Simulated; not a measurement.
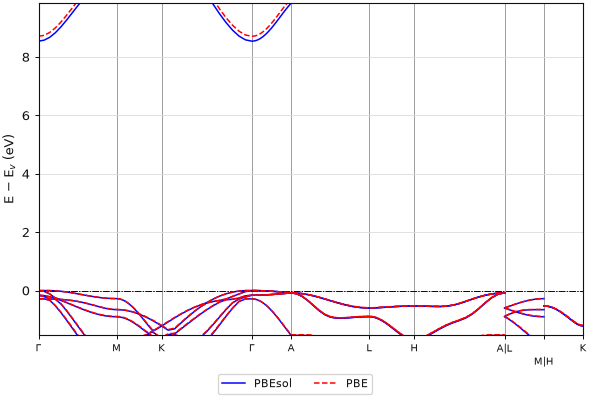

Band structures of LiF, space group P6_3/mmc, 4 atoms in the cell, by two methods on the same cell. Each is counted from its own valence-band top.

> What changes from one method to the other?

PBEsol gives a gap of 8.54 eV along the path and PBE gives a gap of 8.71 eV along the path. Over the top 3 filled bands the two differ by 0.01 eV on average.

Settings. PBEsol: DFT PBEsol, scalar-relativistic, plane waves, PAW, no spin polarisation, 12×12×6 k mesh, 420 eV cutoff. PBE: DFT PBE, scalar-relativistic, plane waves, PAW, no spin polarisation, 12×12×6 k mesh, 420 eV cutoff, Gaussian smearing of 0.02 eV.

The structure is an invented one, so it need not be a known or stable phase.

Wall-clock times with 4 atoms in the input: PBE single point, 13 s; PBEsol single point, 13 s. They ran on one thread of AMD EPYC 9R45 (Zen 5). This isn't a like-for-like benchmark. The hosts were shared, so the times are rough. The program was a development build.
